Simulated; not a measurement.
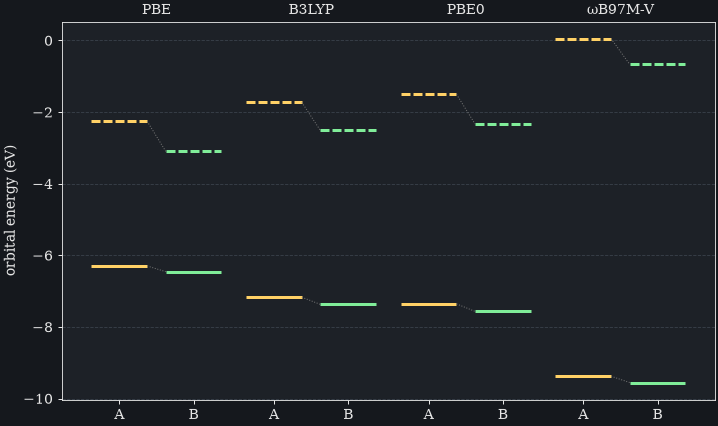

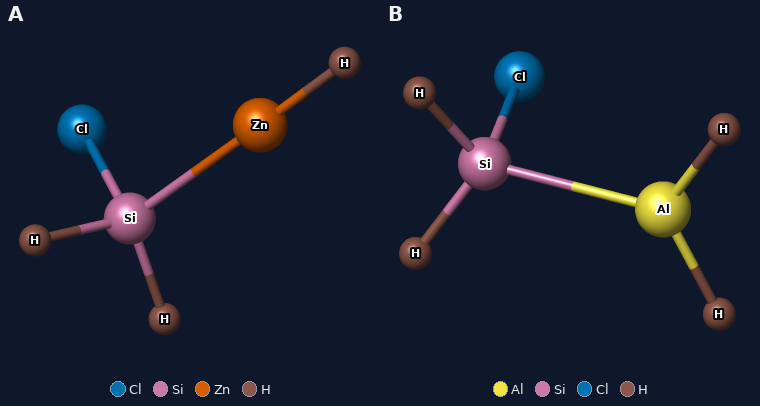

One change: A, ZnSiH₃Cl (SMILES Cl[SiH2][ZnH]), becomes B, AlSiH₄Cl (SMILES [AlH2][SiH2]Cl). ZnH on Si is replaced by AlH₂. HOMO (solid) and LUMO (dashed) computed in def2-TZVPP at PBE0-D4/def2-TZVP geometries, both minima by their frequencies, gas phase. Empty levels above zero depend strongly on the basis.

Question: What does the change do to HOMO and LUMO?

Answer: PBE: the HOMO falls by 0.16 eV, the LUMO falls by 0.84 eV, and the separation goes from 4.04 to 3.36 eV. B3LYP: the HOMO falls by 0.20 eV, the LUMO falls by 0.79 eV, and the separation goes from 5.44 to 4.86 eV. PBE0: the HOMO falls by 0.21 eV, the LUMO falls by 0.83 eV, and the separation goes from 5.85 to 5.23 eV. ωB97M-V: the HOMO falls by 0.18 eV, the LUMO falls by 0.72 eV, and the separation goes from 9.43 to 8.89 eV.

Question: Do the functionals agree on the effect?

Answer: They agree on the direction for both levels; the HOMO shift lies between −0.21 and −0.16 eV and the LUMO shift between −0.84 and −0.72 eV, while the separations themselves differ by up to 5.5 eV between functionals.
